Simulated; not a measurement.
# Simulated STM of Pd(100)-(2x1)-Na surface alloy

Wanted: filled- and empty-state images of Pd(100)-(2x1)-Na surface alloy.

Calculated with an electronic-structure code; plane-wave DFT, r2SCAN, built-in PAW, in the first sound run; inputs show where later runs differ.

## (1) The structure

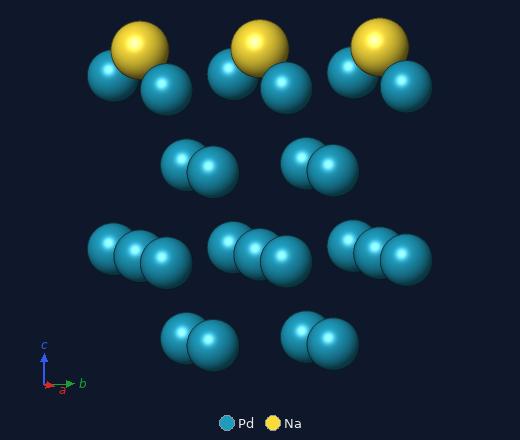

The cell as given, from the side, with the c axis up (palladium blue, sodium yellow). 1×2×1 cells are drawn. Some periodic images of atoms are drawn too.

The cell holds 8 atoms: 7 Pd and 1 Na. Cell: a = 5.501 Å, b = 2.751 Å, c = 23.567 Å, α = 90.0°, β = 90.0°, γ = 90.0°. Vacuum lies along c.

## (2) Relaxation

The structure is relaxed first, because levels and dipoles at a surface follow the positions of the outer atoms.

input.yaml reads:

```yaml
crystal:
  lattice:
    - [5.5012907576, 0.0, 0.0]
    - [0.0, 2.7506453788, 0.0]
    - [0.0, 0.0, 23.567]
  atoms:
    - { symbol: Pd, position: [0.25, 0.5, 0.3606738236] }
    - { symbol: Pd, position: [0.75, 0.5, 0.3606738236] }
    - { symbol: Pd, position: [0.0, 0.0, 0.4432044808] }
    - { symbol: Pd, position: [0.5, 0.0, 0.4432044808] }
    - { symbol: Pd, position: [0.25, 0.5, 0.5257351381] }
    - { symbol: Pd, position: [0.75, 0.5, 0.5257351381] }
    - { symbol: Pd, position: [0.0, 0.0, 0.6082657954] }
    - { symbol: Na, position: [0.5, 0.0, 0.6393261764] }
kpoints:
  mp_grid: { grid: [5, 10, 1] }
hamiltonian:
  xc: r2scan
scf:
  occupations: { method: fermi_dirac, width: 0.1 }
  convergence: { dr2_threshold: 1.0e-08 }
efield:
  axis: 3
  dipole_correction: true
  ramp_position: 0.97
  ramp_width: 0.06
relax:
  f_tol: 0.015
  max_steps: 90
  constraints: [{ sites: [0, 1, 2, 3] }]
output:
  write_potential: true
  write_density: true
  volumetric_format: npy
```

Command:

```console
> dft run input.yaml --threads 4 --pin off --max-ram 6144MiB --backend cpu --events-out ev --progress --plain --runs-dir out
```

Numbers of over 12 decimals in the logs are rounded to 6 here.

Log:

```text
Engine: dft, aarch64-unknown-linux-gnu
Pseudopotentials: kind: paw
Pseudopotential: Pd, paw, valence charge 18, recommended cutoff 500 eV (meta_gga), Pd.paw
Pseudopotential: Na, paw, valence charge 9, recommended cutoff 500 eV (meta_gga), Na.paw
Functional definition: r2SCAN
  parameter k0 = 0.174
  parameter k1 = 0.065
  parameter a1 = 4.9479
  exchange = r2scan_x(k0 = k0, k1 = k1, a1 = a1)
  correlation = r2scan_c
Crystal: 8 atoms, lattice volume = 356.618 Å³
Basis set: ecut = 500 eV, 8955 PW (Γ), exchange–correlation on 180×96×720 points (64 copies of the dense FFT grid, shifted against one another)
Bands: 81, of which v1, the nominal top of the filled ones, is band 68 counted from 1 (67 counted from 0)
Symmetry: 4 space group operations
Space group: Pmm2 (ITA 25), of the structure as read, at distance tolerance 7.1e-5 Å
k-points: 18 of 50
Non-local potential: Pd, projectors of the file, l = 0: 2, l = 1: 2, l = 2: 2, l = 3: 1
Non-local potential: Na, projectors of the file, l = 0: 3, l = 1: 2, l = 2: 1
PAW form: soft (Blöchl's): semilocal exchange-correlation on the pseudo side does not see the compensation charge
PAW frozen core: Pd, regenerated for the run's functional (the file was generated under x = pbe(κ = 0.804, μ = 0.219515), c = pbe(β = 0.066725))
PAW frozen core: Na, regenerated for the run's functional (the file was generated under x = pbe(κ = 0.804, μ = 0.219515), c = pbe(β = 0.066725))
PAW one-centre angular grid: Pd, 590 points (default); XC on 160 Gauss nodes
PAW one-centre angular grid: Na, 302 points (default); XC on 339 of its mesh's 2595 points in the sphere
Initial density: superposition of atomic densities (neutral atoms: chi_scale 0, normalization atom), corrected by the library's trained network
Initial wavefunctions: pseudopotential atomic-orbital guess
Functional: x = r2scan, c = r2scan; τ floored in thin density (d = 2e-4 eV/Å³)
SCF iter   1: F=—  HF=-50386.632509 eV  |F-HF|=—  |Δ(HF+E_count)|=         —  Δρ=1.27e-2  dr2=1.11e0  dr2_τ=7.15e-2  ethr=1.77e-3  p=0.118 e·Å  D=6.00e-2 V/Å  ΔV_dip=-1.41 eV  dr2_dipole=2.51e-1  V_vac-E_F(+/−)=3.74/5.15 eV  ⟨swp⟩=6.9  Hψ=5963  notcnv=0  defer=30
efield: sawtooth ramp at fractional position 0.9700 (set: `efield.ramp_position`, or a place that a band, a saddle search or an elastic batch's reference lends), width 0.0600; the density the first Hamiltonian is built on has a dipole p = 0.118 e·Å; the dipole correction subtracts the counter field D = 6.00e-2 V/Å, which shifts the + side's vacuum level by -1.41 eV against the − side's; the planar-averaged density in the ramp window peaks in size at 2.8e-5 e/Å³
preconditioner: auto → LDOS  [metal: Δε(μ)=0.063 eV  Ē_g=8.389 eV  σ=0.100 eV  W_gap=0.15  n_scr=58 (ndim 8)  ℏωp=17.3 eV  f_vac=0.603  D(μ)=12.28/eV (n_scr^D=80)  β→1.0]
SCF iter   2: F=—  HF=-50386.800544 eV  |F-HF|=—  |Δ(HF+E_count)|=   1.68e-1  Δρ=1.24e-2  dr2=5.31e-1  dr2_τ=3.28e-2  ethr=8.20e-4  p=0.162 e·Å  D=8.22e-2 V/Å  ΔV_dip=-1.94 eV  dr2_dipole=1.71e-3  V_vac-E_F(+/−)=3.12/5.06 eV  ⟨swp⟩=2.9  Hψ=2605  notcnv=0  defer=62
SCF iter   3: F=—  HF=-50386.684119 eV  |F-HF|=—  |Δ(HF+E_count)|=   1.16e-1  Δρ=2.28e-3  dr2=1.07e-1  dr2_τ=3.48e-3  ethr=3.93e-4  p=0.155 e·Å  D=7.85e-2 V/Å  ΔV_dip=-1.85 eV  dr2_dipole=1.79e-2  V_vac-E_F(+/−)=3.21/5.06 eV  ⟨swp⟩=2.0  Hψ=2211  notcnv=0  defer=62
SCF iter   4: F=—  HF=-50386.681118 eV  |F-HF|=—  |Δ(HF+E_count)|=   3.00e-3  Δρ=1.49e-3  dr2=2.15e-2  dr2_τ=2.47e-4  ethr=7.94e-5  p=0.161 e·Å  D=8.19e-2 V/Å  ΔV_dip=-1.93 eV  dr2_dipole=2.45e-3  V_vac-E_F(+/−)=3.15/5.08 eV  ⟨swp⟩=2.1  Hψ=2190  notcnv=0  defer=62
SCF iter   5: F=—  HF=-50386.680477 eV  |F-HF|=—  |Δ(HF+E_count)|=   6.41e-4  Δρ=5.32e-4  dr2=6.53e-3  dr2_τ=1.30e-4  ethr=1.59e-5  p=0.163 e·Å  D=8.25e-2 V/Å  ΔV_dip=-1.94 eV  dr2_dipole=2.09e-5  V_vac-E_F(+/−)=3.12/5.06 eV  ⟨swp⟩=2.1  Hψ=2063  notcnv=0  defer=62
SCF iter   6: F=—  HF=-50386.680277 eV  |F-HF|=—  |Δ(HF+E_count)|=   2.00e-4  Δρ=2.44e-4  dr2=8.56e-4  dr2_τ=6.73e-6  ethr=4.83e-6  p=0.162 e·Å  D=8.25e-2 V/Å  ΔV_dip=-1.94 eV  dr2_dipole=3.40e-6  V_vac-E_F(+/−)=3.12/5.07 eV  ⟨swp⟩=1.7  Hψ=1605  notcnv=0  defer=62
SCF iter   7: F=—  HF=-50386.680334 eV  |F-HF|=—  |Δ(HF+E_count)|=   5.69e-5  Δρ=1.09e-4  dr2=1.37e-4  dr2_τ=2.43e-6  ethr=6.34e-7  p=0.162 e·Å  D=8.23e-2 V/Å  ΔV_dip=-1.94 eV  dr2_dipole=1.84e-5  V_vac-E_F(+/−)=3.13/5.07 eV  ⟨swp⟩=1.9  Hψ=1837  notcnv=0  defer=62
SCF iter   8: F=—  HF=-50386.680369 eV  |F-HF|=—  |Δ(HF+E_count)|=   3.46e-5  Δρ=5.06e-5  dr2=2.25e-5  dr2_τ=3.21e-7  ethr=1.01e-7  p=0.162 e·Å  D=8.21e-2 V/Å  ΔV_dip=-1.94 eV  dr2_dipole=1.05e-6  V_vac-E_F(+/−)=3.13/5.07 eV  ⟨swp⟩=2.0  Hψ=1766  notcnv=0  defer=62
SCF iter   9: F=—  HF=-50386.680354 eV  |F-HF|=—  |Δ(HF+E_count)|=   1.41e-5  Δρ=2.69e-5  dr2=4.77e-6  dr2_τ=6.16e-8  ethr=1.67e-8  p=0.162 e·Å  D=8.21e-2 V/Å  ΔV_dip=-1.93 eV  dr2_dipole=3.45e-8  V_vac-E_F(+/−)=3.14/5.07 eV  ⟨swp⟩=1.6  Hψ=1584  notcnv=0  defer=62
SCF iter  10: F=—  HF=-50386.680344 eV  |F-HF|=—  |Δ(HF+E_count)|=   1.08e-5  Δρ=1.31e-5  dr2=1.56e-6  dr2_τ=2.44e-8  ethr=3.54e-9  p=0.162 e·Å  D=8.21e-2 V/Å  ΔV_dip=-1.94 eV  dr2_dipole=7.05e-9  V_vac-E_F(+/−)=3.14/5.07 eV  ⟨swp⟩=2.1  Hψ=1826  notcnv=0  defer=64
SCF iter  11: F=—  HF=-50386.680344 eV  |F-HF|=—  |Δ(HF+E_count)|=   5.40e-8  Δρ=5.18e-6  dr2=1.38e-7  dr2_τ=7.68e-9  ethr=1.16e-9  p=0.162 e·Å  D=8.21e-2 V/Å  ΔV_dip=-1.94 eV  dr2_dipole=1.50e-9  V_vac-E_F(+/−)=3.14/5.07 eV  ⟨swp⟩=2.1  Hψ=1846  notcnv=0  defer=64
SCF iter  12: F=—  HF=-50386.680344 eV  |F-HF|=—  |Δ(HF+E_count)|=   6.84e-9  Δρ=2.32e-6  dr2=2.34e-8  dr2_τ=7.58e-10  ethr=1.02e-10  p=0.162 e·Å  D=8.21e-2 V/Å  ΔV_dip=-1.94 eV  dr2_dipole=1.40e-10  V_vac-E_F(+/−)=3.14/5.07 eV  ⟨swp⟩=2.2  Hψ=2019  notcnv=0  defer=64
SCF iter  13: F=-50386.680344 eV  HF=-50386.680344 eV  |F-HF|=4.49e-9  |Δ(HF+E_count)|=   2.18e-8  Δρ=5.93e-7  dr2=2.62e-9  dr2_τ=7.86e-11  ethr=7.41e-12  p=0.162 e·Å  D=8.21e-2 V/Å  ΔV_dip=-1.94 eV  dr2_dipole=4.56e-12  V_vac-E_F(+/−)=3.14/5.07 eV  ⟨swp⟩=8.8  Hψ=8861  notcnv=0
SCF 1 converged in 13 iterations: F = -50386.680344 eV  dr2 = 2.62e-9
  greatest PAW one-centre occupation: 1.003 electrons in one spin orbital (limit 2), on the Pd atom at site 1 (counted from 0), in its partial waves of l = 0
relax step   1: F+E_penalty+E_count = -50386.68034369 eV  Δ(F+E_penalty+E_count) = +0.000e0 eV  max|allowed force component| = 4.464e-1 eV/Å  Δτ_max = 0.0000 Å  (13 SCF iters, accepted)
Initial density: handed on by an earlier stage of this run
Initial wavefunctions: those handed on with the density
[...]
SCF 4 converged in 11 iterations: F = -50386.784960 eV  dr2 = 2.81e-9
relax step   4: F+E_penalty+E_count = -50386.78495993 eV  Δ(F+E_penalty+E_count) = -9.888e-4 eV  max|allowed force component| = 8.376e-3 eV/Å  Δτ_max = 0.0266 Å  (11 SCF iters, accepted)
NSCF: frozen V_eff on 18 k-points
the band table was solved once a step of the walk had ended and its energy, with any forces and stress, was formed, with the checks that follow a solve (8099 applications of the Hamiltonian). They found nothing against the state; the energy, forces and stress were not computed again (output.eigenvalues in the input reference)
iter 1 solved again at ethr=2.01e-12 eV; its pass at ethr=3.10e-3 eV (dr2=2.71e-9 eV) is discarded
SCF iter   1: F=—  HF=-50386.784960 eV  |F-HF|=—  |Δ(HF+E_count)|=         —  Δρ=6.42e-7  dr2=2.81e-9  dr2_τ=4.79e-11  ethr=2.01e-12  p=0.139 e·Å  D=7.07e-2 V/Å  ΔV_dip=-1.67 eV  dr2_dipole=1.00e-10  V_vac-E_F(+/−)=3.41/5.08 eV  ⟨swp⟩=2.2  Hψ=5309  notcnv=0
efield: sawtooth ramp at fractional position 0.9700 (kept from the solve that this one continues, or follows in the run), width 0.0600; the density the first Hamiltonian is built on has a dipole p = 0.139 e·Å; the dipole correction subtracts the counter field D = 7.07e-2 V/Å, which shifts the + side's vacuum level by -1.67 eV against the − side's; the planar-averaged density in the ramp window peaks in size at 6.9e-7 e/Å³
preconditioner: auto → LDOS  [metal: Δε(μ)=0.018 eV  Ē_g=8.386 eV  σ=0.100 eV  W_gap=0.04  n_scr=58 (ndim 8)  ℏωp=17.3 eV  f_vac=0.612  D(μ)=12.39/eV (n_scr^D=80)  β→1.0]
iter 2 met the thresholds in force, and the SCF goes on: an eigenvalue changes by 5.10 meV, over its tolerance of 3.16 meV (output.eigenvalues, Limitations)
SCF iter   2: F=-50386.784960 eV  HF=-50386.784960 eV  |F-HF|=2.71e-9  |Δ(HF+E_count)|=  6.62e-10  Δρ=3.45e-7  dr2=1.08e-9  dr2_τ=1.65e-11  ethr=2.01e-12  p=0.139 e·Å  D=7.07e-2 V/Å  ΔV_dip=-1.67 eV  dr2_dipole=1.37e-11  V_vac-E_F(+/−)=3.41/5.08 eV  ⟨swp⟩=7.9  Hψ=7928  notcnv=0
iter 3 met the thresholds in force, and the SCF goes on: an eigenvalue changes by 3.50 meV, over its tolerance of 3.16 meV (output.eigenvalues, Limitations)
SCF iter   3: F=-50386.784960 eV  HF=-50386.784960 eV  |F-HF|=1.19e-9  |Δ(HF+E_count)|=   1.91e-9  Δρ=3.63e-7  dr2=6.86e-10  dr2_τ=2.61e-11  ethr=1.00e-12  p=0.139 e·Å  D=7.07e-2 V/Å  ΔV_dip=-1.67 eV  dr2_dipole=1.74e-11  V_vac-E_F(+/−)=3.41/5.08 eV  ⟨swp⟩=6.4  Hψ=8425  notcnv=0
Mixer restart at iter 3: flushing history
SCF iter   4: F=-50386.784959 eV  HF=-50386.784960 eV  |F-HF|=4.53e-7  |Δ(HF+E_count)|=   1.03e-8  Δρ=3.35e-6  dr2=3.55e-7  dr2_τ=2.90e-9  ethr=1.00e-12  p=0.139 e·Å  D=7.07e-2 V/Å  ΔV_dip=-1.67 eV  dr2_dipole=1.04e-7  V_vac-E_F(+/−)=3.41/5.08 eV  ⟨swp⟩=2.3  Hψ=2660  notcnv=0  κ⁻¹=1.0e0(r=1)
SCF iter   5: F=-50386.784960 eV  HF=-50386.784960 eV  |F-HF|=1.78e-7  |Δ(HF+E_count)|=   5.12e-9  Δρ=2.51e-6  dr2=1.40e-7  dr2_τ=1.63e-9  ethr=1.00e-12  p=0.139 e·Å  D=7.07e-2 V/Å  ΔV_dip=-1.67 eV  dr2_dipole=4.07e-8  V_vac-E_F(+/−)=3.41/5.08 eV  ⟨swp⟩=2.1  Hψ=2062  notcnv=0  κ⁻¹=1.9e-2(r=2)
SCF iter   6: F=-50386.784960 eV  HF=-50386.784960 eV  |F-HF|=1.32e-8  |Δ(HF+E_count)|=   2.76e-9  Δρ=7.96e-7  dr2=1.35e-8  dr2_τ=1.70e-10  ethr=1.00e-12  p=0.139 e·Å  D=7.07e-2 V/Å  ΔV_dip=-1.67 eV  dr2_dipole=4.28e-10  V_vac-E_F(+/−)=3.41/5.08 eV  ⟨swp⟩=2.0  Hψ=2067  notcnv=0  κ⁻¹=1.2e-3(r=3)
SCF iter   7: F=-50386.784960 eV  HF=-50386.784960 eV  |F-HF|=4.39e-9  |Δ(HF+E_count)|=  4.44e-10  Δρ=7.43e-7  dr2=4.26e-9  dr2_τ=1.40e-10  ethr=1.00e-12  p=0.139 e·Å  D=7.07e-2 V/Å  ΔV_dip=-1.67 eV  dr2_dipole=5.44e-11  V_vac-E_F(+/−)=3.41/5.08 eV  ⟨swp⟩=7.0  Hψ=8756  notcnv=0
SCF 5 converged in 7 iterations: F = -50386.784960 eV  dr2 = 4.26e-9
NSCF: frozen V_eff on 18 k-points
the band table was solved once a step of the walk had ended and its energy, with any forces and stress, was formed, with the checks that follow a solve (6360 applications of the Hamiltonian). They found nothing against the state; the energy, forces and stress were not computed again (output.eigenvalues in the input reference)
WARN: The output density's exchange-correlation potential varies sharply where the density is thin. Do not read a vacuum level from v_tot or v_xc, or from such a field of the output density. On a cell that repeats whose density bears no net charge and no dipole along the vacuum's axis use v_es (v_loc + v_h of the components); under efield.dipole_correction with no amplitude use v_es + v_field, which holds any externa [...]
SCF converged after 7 iterations
an eigenvalue changed by more than its tolerance at an iteration that met the thresholds in force, so the SCF went on 2 times, its first undamped step at iteration 3: the last check found none over its tolerance
Free energy (F): -50386.784960 eV
Harris-Foulkes:  -50386.784960 eV  (|F-HF|=4.39e-9)
Internal energy: -50386.392581 eV  (E = F + TS)
E sigma→0 (E₀):  -50386.588771 eV
Entropy (-TS):   -0.392379 eV (-49.047 meV/atom)
Fermi energy:    3.155665 eV
Dipole field:    D = 0.070649 V/Å  (p = 0.139236 e·Å, saw-weighted, corrected)
Work function:   Φ+ = 3.4147 eV   Φ− = 5.0797 eV
Levels:          The Fermi level and band energies are counted from a zero that moves with the ramp; work functions are not
--- Per-component energies (eV) ---
  E_band       = -3352.003312
  E_kinetic    = 3730.232641
  E_local      = -212758.130073  (includes V_loc(G=0)·N_el)
  E_nonlocal   = 1643.275980
  E_hartree    = 104036.167691
  E_xc         = -1154.657872
  E_vxc        = -1677.637692  (∫ρ·V_xc dr)
  E_paw        = -26675.530231  (= ΣΔE_a)
  E_vpaw       = -2492.357548  (= ΣTr[D̂ρ^β])
  E_aug_tail   = 0.000779  (compensation charges beyond the density's cutoff)
  E_vtau       = 125.206002  (kinetic-family band-sum trace: ∫τ·v_τ [+ j·A + Jᵃ·Aᵃ] dr)
  E_efield     = 0.004918  (sawtooth field / dipole correction)
  E_vefield    = 5.061449  (∫n·V_field dr)
  E_ewald      = 80795.434459
  E_core_change = -3.190873  (= ΣΔE_core)
  E_smearing   = -0.392379  (= −TS)
  E_closure    = -0.000000  (closes the sum)
  Σ components = -50386.784960   (vs F -50386.784960, Δ=0.00e0)
--- Forces (eV/Å), atoms counted from 1 ---
  atom   1  Pd    -0.01141839     0.00000000    -0.01254027
  atom   2  Pd     0.01141839     0.00000000    -0.01254027
  atom   3  Pd    -0.00000000     0.00000000    -0.09222069
  atom   4  Pd     0.00000000     0.00000000     0.11323608
  atom   5  Pd    -0.00540061     0.00000000    -0.00126316
  atom   6  Pd     0.00540061     0.00000000    -0.00126316
  atom   7  Pd     0.00000000     0.00000000     0.00840409
  atom   8  Na    -0.00000000     0.00000000    -0.00182257
  max |Σ_I F_I| component: 9.93e-6 eV/Å
--- Band table (eV; the first three rows and the last of 18) ---
  k-point 0: bands = [... 64 lower, 2.7560, 2.8863, 3.0403, 3.1050, 3.1345, 3.2619, 4.0601, 4.7791, ... 9 higher]
  k-point 1: bands = [... 64 lower, 2.7087, 2.7295, 2.9587, 2.9661, 3.0032, 3.2189, 4.5232, 5.3913, ... 9 higher]
  k-point 2: bands = [... 64 lower, 2.6740, 2.7912, 2.9140, 3.1354, 3.2486, 3.5135, 5.3868, 6.1800, ... 9 higher]
  k-point 17: bands = [... 64 lower, 3.0724, 3.1257, 3.2609, 6.1334, 6.3116, 6.7257, 7.0196, 7.2173, ... 9 higher]
--- Relaxed structure (4 steps of the walk, 4 accepted, 0 SCFs on fresh bases) ---
  F+E_penalty+E_count = -50386.78495993 eV   max|allowed force component| = 8.376e-3 eV/Å
  atoms:
    - { symbol: Pd, position: [0.25, 0.5, 0.360674] }
    - { symbol: Pd, position: [0.75, 0.5, 0.360674] }
    - { symbol: Pd, position: [0.0, 0.0, 0.4432044808] }
    - { symbol: Pd, position: [0.5, 0.0, 0.4432044808] }
    - { symbol: Pd, position: [0.255035, 0.5, 0.526951] }
    - { symbol: Pd, position: [0.744965, 0.5, 0.526951] }
    - { symbol: Pd, position: [-9.844680701956874e-19, 0.0, 0.606886] }
    - { symbol: Na, position: [0.5, 0.0, 0.625798] }
```

Wall time 3.3 min (4 threads of Arm Neoverse V1, shared host); peak memory 2 GiB; 13 min of CPU time.

The steps of the relaxation:

| step | energy less that of the first step (eV) | largest force component (eV/Å) |
| --- | --- | --- |
| 1 | 0.0000 | 0.4464 |
| 2 | -0.0936 | 0.1648 |
| 3 | -0.1036 | 0.0520 |
| 4 | -0.1046 | 0.0084 |

The run keeps the 4 symmetry operations that it works with, so distortions that break them were not tested.

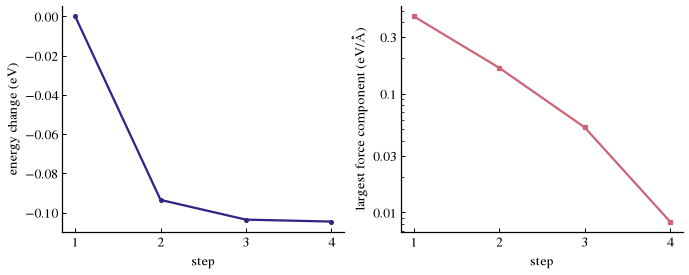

Energy and largest force along the relaxation.

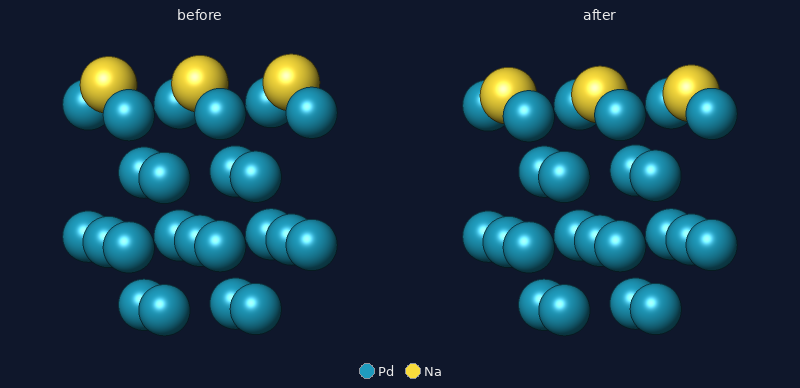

The structure before and after the relaxation, drawn at the same scale.

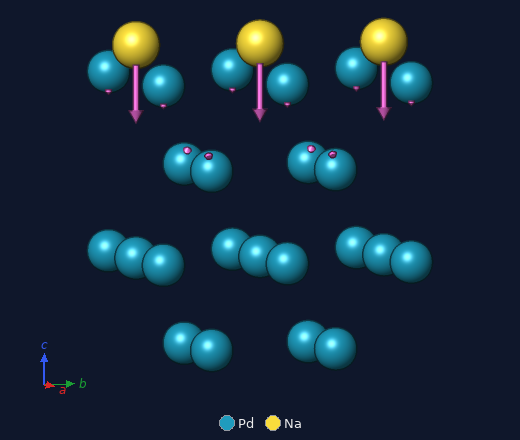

Displacements in the relaxation, exaggerated; the longest in the cell stands for 0.32 Å. 1×2×1 cells are drawn. Some periodic images of atoms are drawn too.

The atoms that moved most (Å):

| atom | dx | dy | dz | length |
| --- | --- | --- | --- | --- |
| Na8 | 0.000 | 0.000 | -0.319 | 0.319 |
| Pd5 | 0.028 | 0.000 | 0.029 | 0.040 |
| Pd6 | -0.028 | 0.000 | 0.029 | 0.040 |
| Pd7 | 0.000 | 0.000 | -0.033 | 0.033 |

Numbers from this step:

| Item | Value |
| --- | --- |
| energy at zero smearing | -50386.5888 eV |
| work function, upper face | 3.415 eV |
| work function, lower face | 5.080 eV |
| dipole along the normal | 0.1392 e·Å |
| step between the vacuum levels | -1.665 eV |

The relaxation took 4 steps and lowered the energy by 0.10 eV; the largest force on the free atoms ends at 0.0084 eV/Å.

The work function of the upper face is 3.41 eV.

(Continued in part 2 of 3.)

[Logs are printed without paths, hosts, clocks, repeated set-up lines and the standing remarks that a program may print on its own settings, such as how far it seeks lower states.]

[Hosts, paths, dates, database ids (printed as entryN), source tags and the programs' standing remarks are cut or masked in the printed files.]
